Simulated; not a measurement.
## CH7BO2Si: single-point calculation

The run: single-point calculation of CH7BO2Si, SMILES CB(O)[SiH2]O. Method and program: RKS r2SCAN0-d3bj/def2-SVPD.

The geometry comes from this level: PBE0-D4/def2-TZVP.

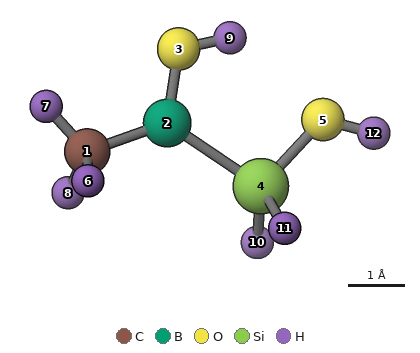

*The structure as given in the input (ball-and-stick view, seen at a tilt; atoms are numbered from 1 in the order of the input).*

Bond lengths as drawn: B–C 1.56 Å, B–O 1.36 Å, B–Si 2.04 Å, C–H 1.09 to 1.10 Å, H–O 0.96 to 0.97 Å, H–Si 1.49 Å and O–Si 1.67 Å.

### Input
```yaml
crystal:
  periodic: [false, false, false]
  atoms:
    - {symbol: C, position_ang: [-1.857194, 0.729546, -0.213603]}
    - {symbol: B, position_ang: [-0.371557, 0.315201, -0.458194]}
    - {symbol: O, position_ang: [0.210528, 0.605137, -1.647858]}
    - {symbol: Si, position_ang: [0.859002, -0.648596, 0.845156]}
    - {symbol: O, position_ang: [2.247651, -0.745426, -0.077797]}
    - {symbol: H, position_ang: [-1.930401, 1.397890, 0.651927]}
    - {symbol: H, position_ang: [-2.305896, 1.227333, -1.076313]}
    - {symbol: H, position_ang: [-2.465347, -0.145553, 0.041382]}
    - {symbol: H, position_ang: [1.127968, 0.304960, -1.687358]}
    - {symbol: H, position_ang: [0.406064, -2.014455, 1.249487]}
    - {symbol: H, position_ang: [1.130212, 0.084543, 2.119158]}
    - {symbol: H, position_ang: [3.025971, -1.165680, 0.288013]}
basis:
  gaussian: {orbitals: def2-SVPD}
hamiltonian: {xc: {name: r2SCAN0}, dispersion: d3bj}
accuracy: high
outputs: {forces: true}
output: {forces: true}
```

Launched with:
```bash
dft run in.yaml --threads 4 --pin off --events-out ev --progress --plain --max-ram 10444MiB
```

### Log
```
Error: YAML parse error: error: line 20 column 1: unknown field `outputs`, expected one of crystal, accuracy, basis, kpoints, hamiltonian, magnetization, projection, total_charge, correlation, batch, efield, external_charges, scf, relax, neb, saddle, md, ramp, phonons, dielectric, real_time, elastic, magnetic_configurations, gw, evaluate, workflow, output, checkpoint, execution
  --> <input>:20:1
   |
18 | hamiltonian: {xc: {name: r2SCAN0}, dispersion: d3bj}
19 | accuracy: high
20 | outputs: {forces: true}
   | ^ unknown field `outputs`, expected one of crystal, accuracy, basis, kpoints, hamiltonian, magnetization, projection, total_charge, correlation, batch, efield, external_charges, scf, relax, neb, saddle, md, ramp, phonons, dielectric, real_time, elastic, magnetic_configurations, gw, evaluate, workflow, output, checkpoint, execution
21 | output: {forces: true}
   |
```

### What the run reported

- outcome: refused by the program
- hardware: 4 threads of Arm Neoverse V1, 23 GiB of memory available, shared host

### Diagnosis

The input was spoiled on purpose: key. The program refused the input: “YAML parse error: error: line 20 column 1: unknown field `outputs`, expected one of crystal, accuracy, basis, kpoints, hamiltonian, magnetization, projection, total_charge, correlation, batch, efield, external_charges, scf, relax, neb, saddle, md, ramp, phonons, dielectric, real_time, elastic, magnetic_configurations, …”

Run time: the run behind this (12 atoms in its input) lasted 0.05 s of wall time on 4 threads of Arm Neoverse V1. The machine was shared with other jobs. The program was a development build.
